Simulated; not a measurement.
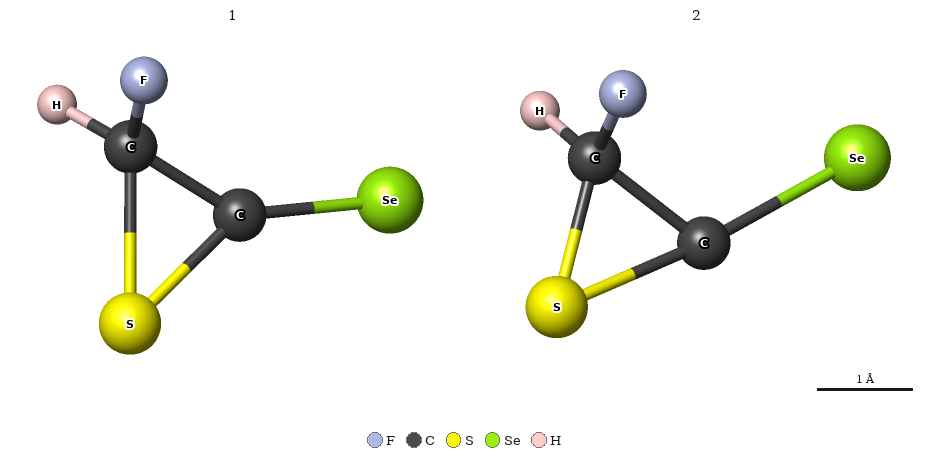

Two geometries of C2HFSSe (coarse preliminary run), drawn at one scale. One is the start of a relaxation, the other its converged end. The picture is a ball-and-stick view, seen at a tilt.

Theory: RKS PBE-D4/def2-SVP. Set-up: force threshold 0.03 eV/Å; at most 200 steps.

### Which one is relaxed?

Structure 1 is the relaxed one. The start comes from a force field. The S atom moves most after the best rigid fit: 0.49 Å. Largest moves by element: S 0.49 Å, Se 0.45 Å, C 0.30 Å, H 0.25 Å, F 0.22 Å. Near-neighbour distances that change, for instance: C–Se 2.038 → 1.758 Å, C–S 1.654 → 1.863 Å, C–S 1.887 → 1.751 Å, C–C 1.541 → 1.459 Å. Among the angles between lasting bonds that change: S–C–Se 174.7° → 144.2°, C–C–Se 118.2° → 145.4°, C–C–S 56.6° → 70.3°. After 6 accepted moves (7 points after the start) the energy has fallen by 2.406 eV. The largest force component goes from 5 to 0.023 eV/Å. The line search rejected the trial step at point 6 of the run, counted from 0.

The run behind this (6 atoms in its input) took 50 s of wall time on 4 threads (processor not recorded). The command was `dft run in.yaml --threads 4 --pin off --events-out ev --progress --plain --max-ram 10444MiB`. The program was a development build.
